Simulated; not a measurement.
# SiO₂ glass: distribution of bond angles

A SiO₂ glass at 2.20 g/cm³. 84 atoms were held at 4000 K as a melt, then quenched to 300 K at 100 K/ps, with Guillot and Sator's pair potential (2007) with the boron terms of Wang and co-workers (2018), and the energy was minimised. The density is an input, not a result.

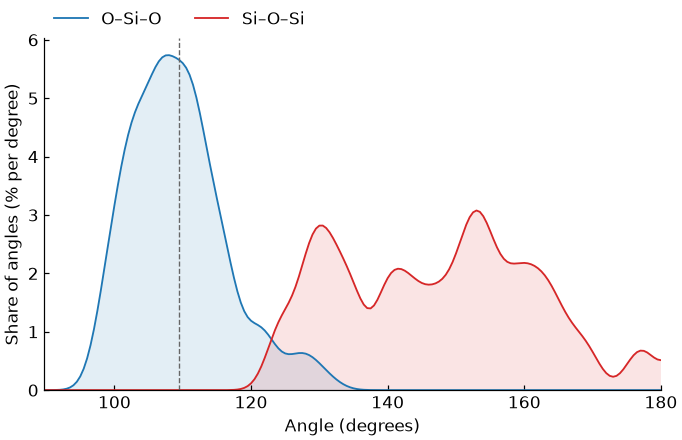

The O–Si–O angles average 109.3° with a standard deviation of 7.0°; every Si atom has four neighbours, and a regular tetrahedron has 109.5° (dashed). The Si–O–Si angles average 147.1° with a standard deviation of 14.0°. So the units are much alike, while the way they join varies: that is where the disorder of the network sits. The curves are smoothed by 2°.

Unless a measurement is named, the values are calculated.

Run time: 8.8 s on 4 threads of Arm Neoverse V2, shared host (SCF, PBE, SiO2, 84 atoms, k-mesh 1×1×1, cutoff 420 eV).
